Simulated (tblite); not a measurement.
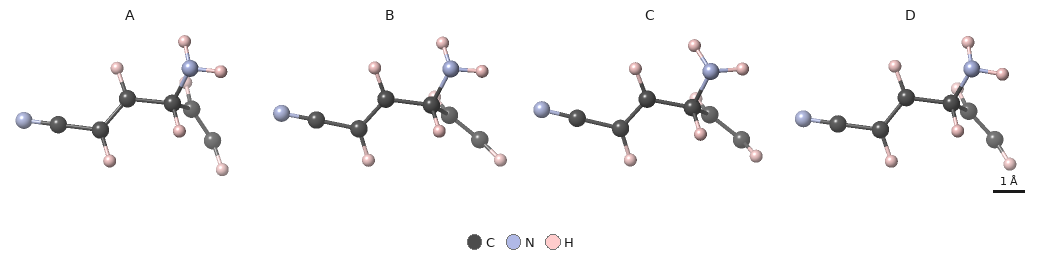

4 geometries from one relaxation of C6H7N2 (multiplicity 2), in shuffled order. A ball-and-stick model, seen at a tilt.

Theory: GFN2-xTB geometry optimisation, gas phase in tblite. 

Put them in the order of the run, from the start to the converged end.

Answer. C, B, D, A. They are steps 0, 22, 54, 90, at +0.616 eV, +0.070 eV, +0.027 eV relative to the last. The energy falls by 0.616 eV in 90 geometry steps. An H atom moves most after the best rigid fit: 0.87 Å. Largest moves by element: H 0.87 Å, N 0.45 Å, C 0.33 Å. Near-neighbour distances that change, for instance: C–C 1.488 → 1.594 Å, C–C 1.329 → 1.278 Å, C–H 1.105 → 1.065 Å, H–N 1.052 → 1.013 Å. Among the angles between lasting bonds that change: C–C–H 119.1° → 138.8°, C–C–C 113.0° → 104.8°, N–C–C 105.2° → 112.6°. Among other motions, groups turn about C–C by about 30°, C–C by about 25°, C–N by about 20°. Cost: 0.41 s on 1 thread of Arm Neoverse V2, with other jobs on the host.
